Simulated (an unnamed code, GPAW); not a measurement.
## A Pd chain with two C atoms in line: relaxation, then transmission at several levels

How well does a Pd chain with two C atoms in line conduct once its atoms have relaxed, and how much do cheaper levels lose?

Method: unnamed-code plane waves; relaxation of the junction with the lead ends held; PAW set soft_1, in the first sound run; inputs show where later runs differ, in GPAW 26.7.0 and the unnamed code.

### 1. The starting structure

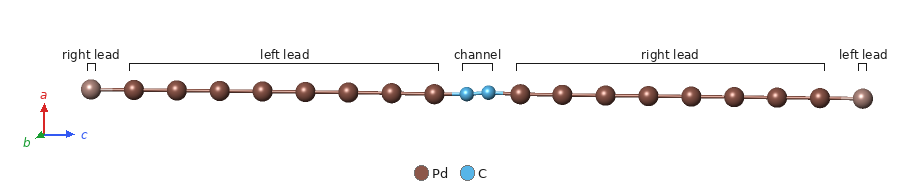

Start, viewed from the side, with the c axis across the page; palladium brown, carbon blue. Some periodic images of atoms are drawn too.

The cell holds 18 atoms: 16 Pd and 2 C. Its edges and angles: a = 9.000 Å, b = 9.000 Å, c = 42.497 Å, α = 90.0°, β = 90.0°, γ = 90.0°. Regions: left lead, 8 atoms (8 Pd); channel, 2 atoms (2 C); right lead, 8 atoms (8 Pd). Vacuum lies along a and b. The structure is stacked along c, and the current runs across the ab planes.

### 2. Relaxation

Transmission follows bond lengths closely, so the atoms between the held lead ends are relaxed first, from a slightly shaken start that lets symmetry break.

Input file input.yaml:

```yaml
crystal:
  lattice:
    - [9.0, 0.0, 0.0]
    - [0.0, 9.0, 0.0]
    - [0.0, 0.0, 42.497]
  atoms:
    - { symbol: Pd, position: [0.5, 0.5, 0.029413841] }
    - { symbol: Pd, position: [0.5, 0.5, 0.0882415229] }
    - { symbol: Pd, position: [0.5, 0.5, 0.1470692049] }
    - { symbol: Pd, position: [0.5, 0.5, 0.2058968868] }
    - { symbol: Pd, position: [0.5, 0.5, 0.2647245688] }
    - { symbol: Pd, position: [0.5, 0.5, 0.3235522507] }
    - { symbol: Pd, position: [0.4985588666, 0.4962330108, 0.3828556206] }
    - { symbol: Pd, position: [0.4963072847, 0.5067130519, 0.4418599751] }
    - { symbol: C, position: [0.4988024569, 0.5019017191, 0.486077786] }
    - { symbol: C, position: [0.5094465647, 0.4969224511, 0.5158117564] }
    - { symbol: Pd, position: [0.5017258021, 0.4990681632, 0.5595634032] }
    - { symbol: Pd, position: [0.5016892477, 0.5035874695, 0.6172488182] }
    - { symbol: Pd, position: [0.5, 0.5, 0.6764477493] }
    - { symbol: Pd, position: [0.5, 0.5, 0.7352754312] }
    - { symbol: Pd, position: [0.5, 0.5, 0.7941031132] }
    - { symbol: Pd, position: [0.5, 0.5, 0.8529307951] }
    - { symbol: Pd, position: [0.5, 0.5, 0.9117584771] }
    - { symbol: Pd, position: [0.5, 0.5, 0.970586159] }
kpoints:
  mp_grid: { grid: [1, 1, 2] }
hamiltonian:
  xc: pbe
  pseudopotentials: { kind: paw, paw: { folder: soft_1 } }
scf:
  occupations: { method: fermi_dirac, width: 0.1 }
relax:
  f_tol: 0.03
  max_steps: 80
  constraints: [{ sites: [0, 1, 2, 3, 4, 5, 12, 13, 14, 15, 16, 17] }]
```

On the command line:

```
$ dft run input.yaml --threads 4 --pin off --max-ram 8192MiB --backend cpu --events-out ev --progress --plain --runs-dir out
```

Numbers of over 12 decimals in the logs are rounded to 6 here.

The program printed:

```text
Engine: dft, aarch64-unknown-linux-gnu
Pseudopotentials: kind: paw
Pseudopotential: Pd, paw, valence charge 18, recommended cutoff 420 eV (normal), soft_1/Pd.paw
Pseudopotential: C, paw, valence charge 4, recommended cutoff 420 eV (normal), soft_1/C.paw
Functional definition: PBE
  parameter kappa = 0.804
  parameter beta = 0.066725
  exchange = pbe_x(kappa = kappa, mu = beta*pi^2/3)
  correlation = pbe_c(beta = beta)
Crystal: 18 atoms, lattice volume = 3442.257 Å³
Basis set: ecut = 420 eV, 67243 PW (Γ), exchange–correlation on 128×128×576 points (8 copies of the dense FFT grid, shifted against one another)
Bands: 178, of which v1, the nominal top of the filled ones, is band 148 counted from 1 (147 counted from 0)
Symmetry: 1 space group operations
Space group: P1 (ITA 1), of the structure as read, at distance tolerance 1.5e-4 Å
k-points: 2
Non-local potential: Pd, projectors of the file, l = 0: 2, l = 1: 2, l = 2: 2, l = 3: 1
Non-local potential: C, projectors of the file, l = 0: 2, l = 1: 2, l = 2: 1
PAW form: soft (Blöchl's): semilocal exchange-correlation on the pseudo side does not see the compensation charge
PAW one-centre angular grid: Pd, 590 points (default); XC on 64 Gauss nodes
PAW one-centre angular grid: C, 110 points (default); XC on 64 Gauss nodes
Initial density: superposition of atomic densities (neutral atoms: chi_scale 0, normalization atom)
Initial wavefunctions: pseudopotential atomic-orbital guess
Functional: x = pbe(κ = 0.804, μ = 0.219515), c = pbe(β = 0.066725)
SCF iter   1: F=—  HF=-112051.319585 eV  |F-HF|=—  |Δ(HF+E_count)|=         —  Δρ=5.30e-2  dr2=2.01e2  ethr=3.10e-3  ⟨swp⟩=10.0  Hψ=1755  notcnv=0
preconditioner: auto → LDOS  [metal: Δε(μ)=0.089 eV  Ē_g=3.309 eV  σ=0.100 eV  W_gap=0.22  n_scr=364 (ndim 8)  ℏωp=8.2 eV  f_vac=0.801  D(μ)=32.04/eV (n_scr^D=120)  β→1.0]
SCF iter   2: F=—  HF=-112033.001606 eV  |F-HF|=—  |Δ(HF+E_count)|=    1.83e1  Δρ=4.40e-2  dr2=1.69e2  ethr=3.10e-3  ⟨swp⟩=6.0  Hψ=1256  notcnv=0
SCF iter   3: F=—  HF=-112027.048232 eV  |F-HF|=—  |Δ(HF+E_count)|=    5.95e0  Δρ=1.45e-2  dr2=4.21e1  ethr=3.10e-3  ⟨swp⟩=3.0  Hψ=940  notcnv=0  defer=23
SCF iter   4: F=—  HF=-112026.324038 eV  |F-HF|=—  |Δ(HF+E_count)|=   7.24e-1  Δρ=1.15e-2  dr2=1.41e1  ethr=3.10e-3  ⟨swp⟩=3.0  Hψ=438  notcnv=0  defer=18
SCF iter   5: F=—  HF=-112025.325103 eV  |F-HF|=—  |Δ(HF+E_count)|=   9.99e-1  Δρ=3.34e-3  dr2=1.25e0  ethr=3.10e-3  ⟨swp⟩=2.5  Hψ=424  notcnv=0  defer=13
SCF iter   6: F=—  HF=-112025.293894 eV  |F-HF|=—  |Δ(HF+E_count)|=   3.12e-2  Δρ=3.34e-3  dr2=2.01e0  ethr=4.24e-4  ⟨swp⟩=3.0  Hψ=560  notcnv=0  defer=13
SCF iter   7: F=—  HF=-112025.265983 eV  |F-HF|=—  |Δ(HF+E_count)|=   2.79e-2  Δρ=1.11e-3  dr2=1.28e-1  ethr=4.24e-4  ⟨swp⟩=1.0  Hψ=410  notcnv=0  defer=13
SCF iter   8: F=—  HF=-112025.264217 eV  |F-HF|=—  |Δ(HF+E_count)|=   1.77e-3  Δρ=5.61e-4  dr2=5.46e-2  ethr=4.33e-5  ⟨swp⟩=2.0  Hψ=340  notcnv=0  defer=13
SCF iter   9: F=—  HF=-112025.263546 eV  |F-HF|=—  |Δ(HF+E_count)|=   6.70e-4  Δρ=3.37e-4  dr2=1.40e-2  ethr=1.85e-5  ⟨swp⟩=2.0  Hψ=350  notcnv=0  defer=13
SCF iter  10: F=—  HF=-112025.264576 eV  |F-HF|=—  |Δ(HF+E_count)|=   1.03e-3  Δρ=1.65e-4  dr2=1.94e-3  ethr=4.74e-6  ⟨swp⟩=2.0  Hψ=449  notcnv=0  defer=13
SCF iter  11: F=—  HF=-112025.264566 eV  |F-HF|=—  |Δ(HF+E_count)|=   9.65e-6  Δρ=1.18e-4  dr2=1.76e-3  ethr=6.56e-7  ⟨swp⟩=2.0  Hψ=377  notcnv=0  defer=13
SCF iter  12: F=—  HF=-112025.264533 eV  |F-HF|=—  |Δ(HF+E_count)|=   3.28e-5  Δρ=5.02e-5  dr2=2.20e-4  ethr=5.96e-7  ⟨swp⟩=1.0  Hψ=338  notcnv=0  defer=13
SCF iter  13: F=—  HF=-112025.264536 eV  |F-HF|=—  |Δ(HF+E_count)|=   2.43e-6  Δρ=2.00e-5  dr2=3.02e-5  ethr=7.44e-8  ⟨swp⟩=2.0  Hψ=521  notcnv=0  defer=13
SCF iter  14: F=-112025.264533 eV  HF=-112025.264538 eV  |F-HF|=4.41e-6  |Δ(HF+E_count)|=   1.99e-6  Δρ=8.93e-6  dr2=5.20e-6  ethr=7.60e-9  ⟨swp⟩=4.0  Hψ=1129  notcnv=0
SCF 1 converged in 14 iterations: F = -112025.264533 eV  dr2 = 5.20e-6
  greatest PAW one-centre occupation: 1.000 electrons in one spin orbital (limit 2), on the Pd atom at site 6 (counted from 0), in its partial waves of l = 0
relax step   1: F+E_penalty+E_count = -112025.26453314 eV  Δ(F+E_penalty+E_count) = +0.000e0 eV  max|allowed force component| = 1.233e0 eV/Å  Δτ_max = 0.0000 Å  (14 SCF iters, dr2 threshold 2.25e-5 eV, accepted)
Initial density: handed on by an earlier stage of this run
Initial wavefunctions: those handed on with the density
iter 1 solved again at ethr=1.11e-4 eV; its pass at ethr=3.10e-3 eV (dr2=3.28e-1 eV) is discarded
SCF iter   1: F=—  HF=-112025.308183 eV  |F-HF|=—  |Δ(HF+E_count)|=         —  Δρ=1.80e-3  dr2=2.20e-1  ethr=1.11e-4  ⟨swp⟩=1.0  Hψ=1112  notcnv=0  defer=18
preconditioner: auto → LDOS  [metal: Δε(μ)=0.020 eV  Ē_g=4.195 eV  σ=0.100 eV  W_gap=0.05  n_scr=364 (ndim 8)  ℏωp=8.2 eV  f_vac=0.786  D(μ)=50.67/eV (n_scr^D=266)  β→1.0]
SCF iter   2: F=—  HF=-112025.290363 eV  |F-HF|=—  |Δ(HF+E_count)|=   1.78e-2  Δρ=7.91e-4  dr2=2.55e-2  ethr=7.42e-5  ⟨swp⟩=2.0  Hψ=601  notcnv=0  defer=18
SCF iter   3: F=—  HF=-112025.290373 eV  |F-HF|=—  |Δ(HF+E_count)|=   9.96e-6  Δρ=4.05e-4  dr2=1.04e-2  ethr=8.60e-6  ⟨swp⟩=2.0  Hψ=641  notcnv=0  defer=18
SCF iter   4: F=—  HF=-112025.289352 eV  |F-HF|=—  |Δ(HF+E_count)|=   1.02e-3  Δρ=2.30e-4  dr2=3.58e-3  ethr=3.51e-6  ⟨swp⟩=2.0  Hψ=506  notcnv=0  defer=18
SCF iter   5: F=—  HF=-112025.289291 eV  |F-HF|=—  |Δ(HF+E_count)|=   6.11e-5  Δρ=1.41e-4  dr2=1.56e-3  ethr=1.21e-6  ⟨swp⟩=2.0  Hψ=515  notcnv=0  defer=18
SCF iter   6: F=—  HF=-112025.289195 eV  |F-HF|=—  |Δ(HF+E_count)|=   9.59e-5  Δρ=4.10e-5  dr2=1.07e-4  ethr=5.28e-7  ⟨swp⟩=2.0  Hψ=555  notcnv=0  defer=18
SCF iter   7: F=-112025.289190 eV  HF=-112025.289208 eV  |F-HF|=1.83e-5  |Δ(HF+E_count)|=   1.37e-5  Δρ=2.09e-5  dr2=3.18e-5  ethr=3.21e-8  ⟨swp⟩=3.0  Hψ=1201  notcnv=0
SCF 2 converged in 7 iterations: F = -112025.289190 eV  dr2 = 3.18e-5
  greatest PAW one-centre occupation: 1.000 electrons in one spin orbital (limit 2), on the Pd atom at site 11 (counted from 0), in its partial waves of l = 0
relax step   2: F+E_penalty+E_count = -112025.28919003 eV  Δ(F+E_penalty+E_count) = -2.466e-2 eV  max|allowed force component| = 3.409e-1 eV/Å  Δτ_max = 0.0540 Å  (7 SCF iters, dr2 threshold 9.50e-5 eV, accepted)
iter 1 solved again at ethr=7.49e-4 eV; its pass at ethr=3.10e-3 eV (dr2=2.22e0 eV) is discarded
SCF iter   1: F=—  HF=-112025.502264 eV  |F-HF|=—  |Δ(HF+E_count)|=         —  Δρ=4.41e-3  dr2=7.68e-1  ethr=7.49e-4  ⟨swp⟩=1.0  Hψ=1143  notcnv=0  defer=18
eigensolver tolerance schedule: the retry pair's looser diagonalisation over-reported the residual by 1.89 of it (diagonalisation noise at 1.51 of the residual, at the tolerance the schedule requests for it); recorded, not acted on — ethr = c·dr2/N_el stays at c = 1.0e-1
preconditioner: auto → LDOS  [metal: Δε(μ)=0.011 eV  Ē_g=4.216 eV  σ=0.100 eV  W_gap=0.03  n_scr=364 (ndim 8)  ℏωp=8.2 eV  f_vac=0.786  D(μ)=50.96/eV (n_scr^D=274)  β→1.0]
SCF iter   2: F=—  HF=-112025.416017 eV  |F-HF|=—  |Δ(HF+E_count)|=   8.62e-2  Δρ=2.68e-3  dr2=2.91e-1  ethr=2.59e-4  ⟨swp⟩=3.0  Hψ=850  notcnv=0  defer=18
SCF iter   3: F=—  HF=-112025.343836 eV  |F-HF|=—  |Δ(HF+E_count)|=   7.22e-2  Δρ=6.98e-4  dr2=2.87e-2  ethr=9.84e-5  ⟨swp⟩=2.0  Hψ=644  notcnv=0  defer=18
SCF iter   4: F=—  HF=-112025.341733 eV  |F-HF|=—  |Δ(HF+E_count)|=   2.10e-3  Δρ=4.50e-4  dr2=1.25e-2  ethr=9.71e-6  ⟨swp⟩=2.0  Hψ=629  notcnv=0  defer=18
SCF iter   5: F=—  HF=-112025.341276 eV  |F-HF|=—  |Δ(HF+E_count)|=   4.57e-4  Δρ=2.64e-4  dr2=5.27e-3  ethr=4.24e-6  ⟨swp⟩=2.0  Hψ=354  notcnv=0  defer=18
SCF iter   6: F=—  HF=-112025.342896 eV  |F-HF|=—  |Δ(HF+E_count)|=   1.62e-3  Δρ=1.33e-4  dr2=7.67e-4  ethr=1.78e-6  ⟨swp⟩=2.0  Hψ=530  notcnv=0  defer=18
SCF iter   7: F=—  HF=-112025.342884 eV  |F-HF|=—  |Δ(HF+E_count)|=   1.19e-5  Δρ=3.69e-5  dr2=2.52e-4  ethr=2.59e-7  ⟨swp⟩=2.0  Hψ=515  notcnv=0  defer=18
SCF iter   8: F=—  HF=-112025.342911 eV  |F-HF|=—  |Δ(HF+E_count)|=   2.68e-5  Δρ=2.55e-5  dr2=3.24e-5  ethr=8.51e-8  ⟨swp⟩=1.0  Hψ=338  notcnv=0  defer=18
SCF iter   9: F=—  HF=-112025.342911 eV  |F-HF|=—  |Δ(HF+E_count)|=   2.05e-7  Δρ=1.20e-5  dr2=2.11e-5  ethr=1.09e-8  ⟨swp⟩=2.0  Hψ=510  notcnv=0  defer=18
SCF iter  10: F=-112025.342906 eV  HF=-112025.342911 eV  |F-HF|=4.69e-6  |Δ(HF+E_count)|=   2.05e-7  Δρ=7.49e-6  dr2=5.43e-6  ethr=2.45e-9  ⟨swp⟩=3.0  Hψ=1142  notcnv=0
SCF 3 converged in 10 iterations: F = -112025.342906 eV  dr2 = 5.43e-6
relax step   3: F+E_penalty+E_count = -112025.34290643 eV  Δ(F+E_penalty+E_count) = -5.372e-2 eV  max|allowed force component| = 5.882e-1 eV/Å  Δτ_max = 0.1963 Å  (10 SCF iters, dr2 threshold 7.26e-6 eV, accepted)
[...]
relax step   4: F+E_penalty+E_count = -112025.42392921 eV  Δ(F+E_penalty+E_count) = -8.102e-2 eV  max|allowed force component| = 5.541e-1 eV/Å  Δτ_max = 0.1997 Å  (10 SCF iters, dr2 threshold 2.64e-5 eV, accepted)
[...]
relax step   5: F+E_penalty+E_count = -112025.45929863 eV  Δ(F+E_penalty+E_count) = -3.537e-2 eV  max|allowed force component| = 1.532e-1 eV/Å  Δτ_max = 0.1950 Å  (8 SCF iters, dr2 threshold 1.00e-4 eV, accepted)
[...]
relax step   6: F+E_penalty+E_count = -112025.46978823 eV  Δ(F+E_penalty+E_count) = -1.049e-2 eV  max|allowed force component| = 5.033e-2 eV/Å  Δτ_max = 0.1204 Å  (11 SCF iters, dr2 threshold 1.79e-6 eV, accepted)
[...]
relax step   7: F+E_penalty+E_count = -112025.47047278 eV  Δ(F+E_penalty+E_count) = -6.845e-4 eV  max|allowed force component| = 6.522e-3 eV/Å  Δτ_max = 0.0304 Å  (10 SCF iters, accepted)
SCF iter   1: F=—  HF=-112025.477917 eV  |F-HF|=—  |Δ(HF+E_count)|=         —  Δρ=9.97e-4  dr2=4.56e-2  ethr=1.69e-4  ⟨swp⟩=3.0  Hψ=659  notcnv=0  defer=18
preconditioner: auto → LDOS  [metal: Δε(μ)=0.022 eV  Ē_g=4.205 eV  σ=0.100 eV  W_gap=0.05  n_scr=364 (ndim 8)  ℏωp=8.2 eV  f_vac=0.785  D(μ)=54.01/eV (n_scr^D=306)  β→1.0]
SCF iter   2: F=—  HF=-112025.472891 eV  |F-HF|=—  |Δ(HF+E_count)|=   5.03e-3  Δρ=5.94e-4  dr2=1.71e-2  ethr=1.54e-5  ⟨swp⟩=2.0  Hψ=685  notcnv=0  defer=18
SCF iter   3: F=—  HF=-112025.469254 eV  |F-HF|=—  |Δ(HF+E_count)|=   3.64e-3  Δρ=1.91e-4  dr2=3.28e-3  ethr=5.77e-6  ⟨swp⟩=2.0  Hψ=611  notcnv=0  defer=18
SCF iter   4: F=—  HF=-112025.469159 eV  |F-HF|=—  |Δ(HF+E_count)|=   9.54e-5  Δρ=1.02e-4  dr2=8.07e-4  ethr=1.11e-6  ⟨swp⟩=2.0  Hψ=504  notcnv=0  defer=18
SCF iter   5: F=—  HF=-112025.469234 eV  |F-HF|=—  |Δ(HF+E_count)|=   7.51e-5  Δρ=5.16e-5  dr2=1.90e-4  ethr=2.73e-7  ⟨swp⟩=2.0  Hψ=510  notcnv=0  defer=18
SCF iter   6: F=—  HF=-112025.469239 eV  |F-HF|=—  |Δ(HF+E_count)|=   5.34e-6  Δρ=2.59e-5  dr2=4.79e-5  ethr=6.44e-8  ⟨swp⟩=2.0  Hψ=499  notcnv=0  defer=18
SCF iter   7: F=—  HF=-112025.470681 eV  |F-HF|=—  |Δ(HF+E_count)|=   1.44e-3  Δρ=9.34e-6  dr2=4.41e-6  ethr=1.62e-8  ⟨swp⟩=2.0  Hψ=517  notcnv=0  defer=18
SCF iter   8: F=—  HF=-112025.470682 eV  |F-HF|=—  |Δ(HF+E_count)|=   9.62e-7  Δρ=3.64e-6  dr2=8.46e-7  ethr=1.49e-9  ⟨swp⟩=2.0  Hψ=515  notcnv=0  defer=18
SCF iter   9: F=—  HF=-112025.470682 eV  |F-HF|=—  |Δ(HF+E_count)|=   2.39e-7  Δρ=1.84e-6  dr2=2.12e-7  ethr=2.86e-10  ⟨swp⟩=2.0  Hψ=524  notcnv=0  defer=18
SCF iter  10: F=-112025.470682 eV  HF=-112025.470682 eV  |F-HF|=9.12e-9  |Δ(HF+E_count)|=   5.59e-8  Δρ=7.59e-7  dr2=3.23e-8  ethr=3.38e-11  ⟨swp⟩=4.5  Hψ=1150  notcnv=0
SCF 8 converged in 10 iterations: F = -112025.470682 eV  dr2 = 3.23e-8
relax step   8: F+E_penalty+E_count = -112025.47068229 eV  Δ(F+E_penalty+E_count) = -2.095e-4 eV  max|allowed force component| = 7.060e-3 eV/Å  Δτ_max = 0.0402 Å  (10 SCF iters, accepted)
SCF converged after 10 iterations
Free energy (F): -112025.470682 eV
Harris-Foulkes:  -112025.470682 eV  (|F-HF|=9.12e-9)
Internal energy: -112023.770846 eV  (E = F + TS)
E sigma→0 (E₀):  -112024.620764 eV
Entropy (-TS):   -1.699837 eV (-94.435 meV/atom)
Fermi energy:    -3.601841 eV
--- Per-component energies (eV) ---
  E_band       = -8671.036128
  E_kinetic    = 7366.917827
  E_local      = -103052.369596  (includes V_loc(G=0)·N_el)
  E_nonlocal   = 6021.682795
  E_hartree    = 45372.360426
  E_xc         = -2256.930158
  E_vxc        = -2841.583430  (∫ρ·V_xc dr)
  E_paw        = -61214.047624  (= ΣΔE_a)
  E_vpaw       = -6910.404503  (= ΣTr[D̂ρ^β])
  E_aug_tail   = 0.003776  (compensation charges beyond the density's cutoff)
  E_ewald      = -4261.388291
  E_smearing   = -1.699837  (= −TS)
  E_closure    = 0.000000  (closes the sum)
  Σ components = -112025.470682   (vs F -112025.470682, Δ=0.00e0)
--- Forces (eV/Å), atoms counted from 1 ---
  atom   1  Pd     0.00001177     0.00035209    -0.00216177
  atom   2  Pd     0.00002611     0.00047762     0.00248948
  atom   3  Pd     0.00006363     0.00184641     0.02779872
  atom   4  Pd    -0.00010493     0.00293995    -0.02415502
  atom   5  Pd    -0.00063602    -0.00880390    -0.02357929
  atom   6  Pd    -0.00051785     0.00424633     0.27553491
  atom   7  Pd    -0.00004139    -0.00074557     0.00212895
  atom   8  Pd     0.00359854    -0.00010028     0.00334437
  atom   9  C     -0.00487391    -0.00695788    -0.00668446
  atom  10  C      0.00069671     0.00617231     0.00706003
  atom  11  Pd     0.00335500     0.00153883    -0.00371737
  atom  12  Pd    -0.00033318    -0.00219493    -0.00013716
  atom  13  Pd    -0.00179727    -0.00342726    -0.27656285
  atom  14  Pd     0.00217902     0.00982990     0.02214045
  atom  15  Pd    -0.00098760    -0.00271575     0.02502077
  atom  16  Pd    -0.00046985    -0.00173847    -0.02823203
  atom  17  Pd    -0.00008543    -0.00032802    -0.00251109
  atom  18  Pd    -0.00009517    -0.00035152     0.00225302
  max |Σ_I F_I| component: 3.98e-5 eV/Å
--- Relaxed structure (8 steps of the walk, 8 accepted, 0 SCFs on fresh bases) ---
  F+E_penalty+E_count = -112025.47068229 eV   max|allowed force component| = 7.060e-3 eV/Å
  atoms:
    - { symbol: Pd, position: [0.5, 0.5, 0.029413841] }
    - { symbol: Pd, position: [0.5, 0.5, 0.088242] }
    - { symbol: Pd, position: [0.5, 0.5, 0.147069] }
    - { symbol: Pd, position: [0.5, 0.5, 0.205897] }
    - { symbol: Pd, position: [0.5, 0.5, 0.264725] }
    - { symbol: Pd, position: [0.5, 0.5, 0.3235522507] }
    - { symbol: Pd, position: [0.498692, 0.471989, 0.384342] }
    - { symbol: Pd, position: [0.499020, 0.567442, 0.442156] }
    - { symbol: C, position: [0.497422, 0.513289, 0.485171] }
    - { symbol: C, position: [0.493657, 0.489296, 0.515015] }
    - { symbol: Pd, position: [0.479164, 0.436536, 0.557992] }
    - { symbol: Pd, position: [0.507192, 0.529241, 0.615705] }
    - { symbol: Pd, position: [0.5, 0.5, 0.6764477493] }
    - { symbol: Pd, position: [0.5, 0.5, 0.7352754312] }
    - { symbol: Pd, position: [0.5, 0.5, 0.7941031132] }
    - { symbol: Pd, position: [0.5, 0.5, 0.8529307951] }
    - { symbol: Pd, position: [0.5, 0.5, 0.9117584771] }
    - { symbol: Pd, position: [0.5, 0.5, 0.970586] }
```

Elapsed: 3.3 min, on 4 threads of Arm Neoverse V1, shared host; peak memory 5 GiB.

Step by step:

```csv
step,energy less that of the first step (eV),largest force component (eV/Å)
1,0.0000,1.2331
2,-0.0247,0.3409
3,-0.0784,0.5882
4,-0.1594,0.5541
5,-0.1948,0.1532
6,-0.2053,0.0503
7,-0.2059,0.0065
8,-0.2061,0.0071
```

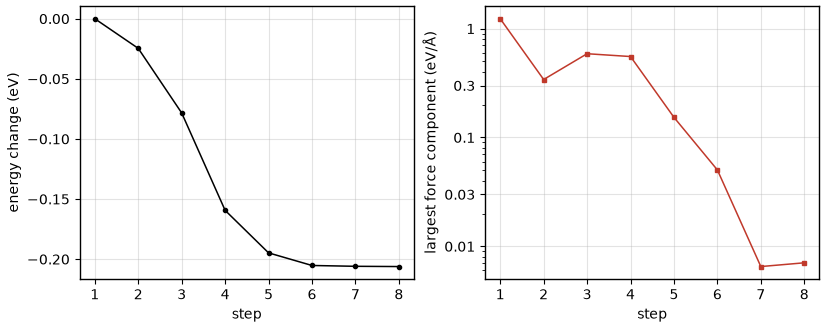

Energy and largest force along the relaxation.

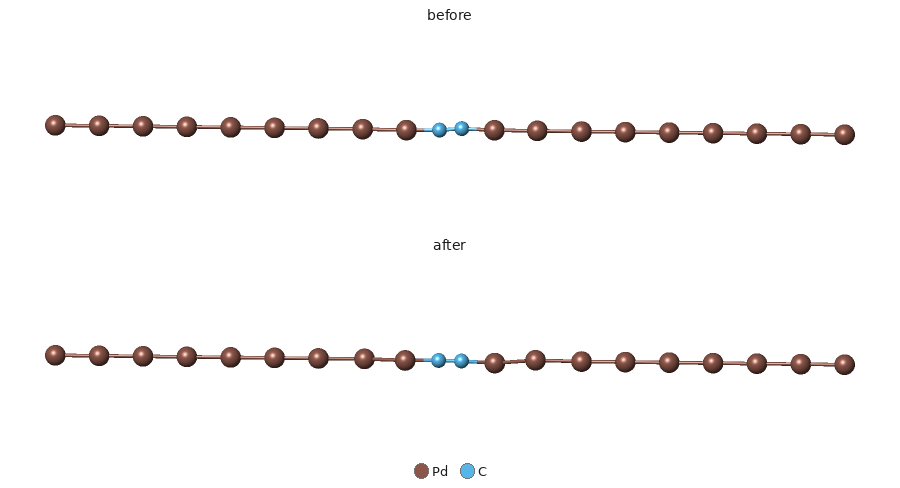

The structure before and after the relaxation, drawn at the same scale.

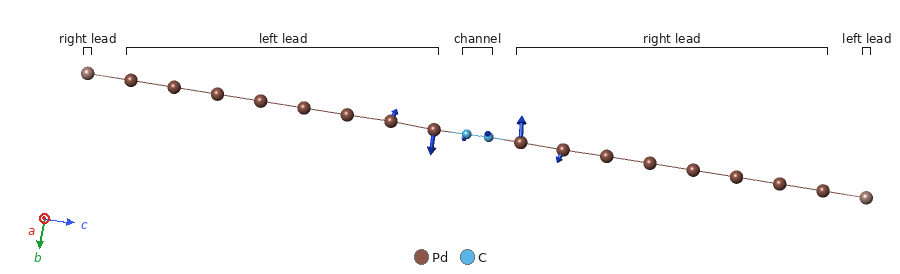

Displacements in the relaxation, exaggerated; the longest in the cell stands for 0.60 Å. Some periodic images of atoms are drawn too.

The atoms that moved most (Å):

```csv
atom,dx,dy,dz,length
Pd11,-0.203,-0.563,-0.067,0.602
Pd8,0.024,0.547,0.013,0.547
Pd12,0.050,0.231,-0.066,0.245
Pd7,0.001,-0.218,0.063,0.227
C10,-0.142,-0.069,-0.034,0.161
C9,-0.012,0.102,-0.039,0.110
```

This step gave:

```
free energy         : -112025.4707 eV
smearing term TS    : 1.700 eV
symmetry operations : 1
```

The relaxation lowered the energy of the cell by 0.206 eV.

[end of part 1 of 4]

[Logs are printed without paths, hosts, clocks, repeated set-up lines and the standing remarks that a program may print on its own settings, such as how far it seeks lower states.]

[Hosts, paths, dates, database ids (printed as entryN), source tags and the programs' standing remarks are cut or masked in the printed files.]
